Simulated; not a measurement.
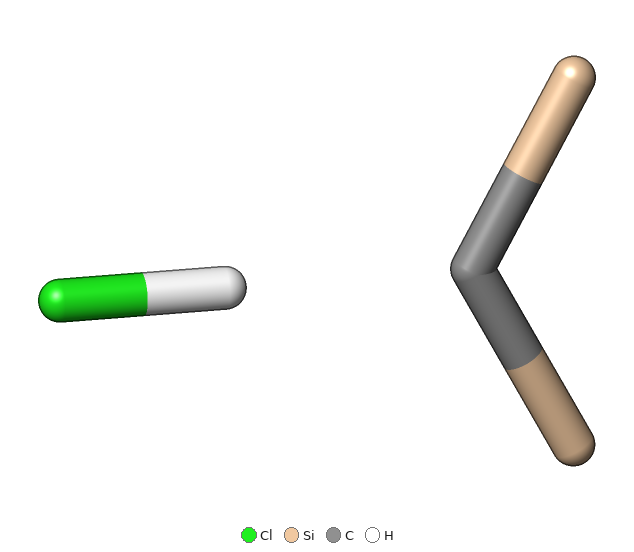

Computed geometry: PBE0-D4/def2-TZVP optimisation. No frequency run is at hand to confirm it as a minimum. Method: RKS PBE0-D4/def2-TZVPP.

Predict the main results.

The species is CHClSi₂.
- HOMO energy (Kohn–Sham orbital): −7.60 eV
- LUMO energy (Kohn–Sham orbital): −2.93 eV
- HOMO–LUMO gap: 4.68 eV

Run time: the PBE0-D4/def2-TZVPP run behind this (5 atoms in its input) needed 3 s of wall time on 2 threads of Arm Neoverse V1. The host was shared with other jobs. The program was a development build.
